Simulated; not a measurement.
Take the following structure.

Space group Cmce (No. 64). a = 3.317 Å, b = 10.298 Å, c = 4.203 Å, α = 90.00°, β = 90.00°, γ = 90.00°
```
atom  site  symmetry       x       y       z
   P    8f       m..  0.0000  0.6052  0.5732
```

**Say what kind of structure these coordinates give.**

The element is phosphorus. Its lattice is base-centred orthorhombic, its space group Cmce (No. 64). The cell holds eight atoms. Each P is bonded to three P in a trigonal pyramidal arrangement at 2.23 to 2.25 Å. The contacts within bonding distance build P layers parallel to (010).

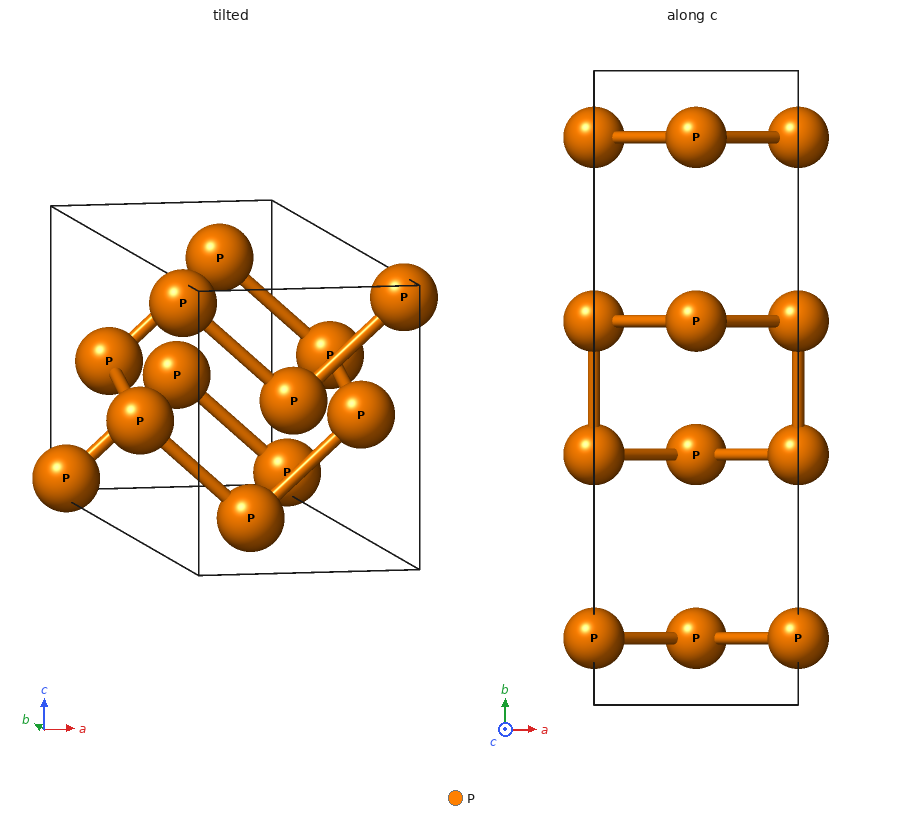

The image is a ball-and-stick drawing of a crystal, viewed slightly off an axis and along the c axis. The parallelepiped is the conventional unit cell.

Its origin is a structure type known for this element. Atoms and cell were optimised with the program, DFT PBEsol, scalar-relativistic, plane waves, PAW.

Timing: the PBEsol cell relaxation behind this (4 atoms in its input) took 52 s of wall time on 4 threads (processor not recorded). The program was a development build.
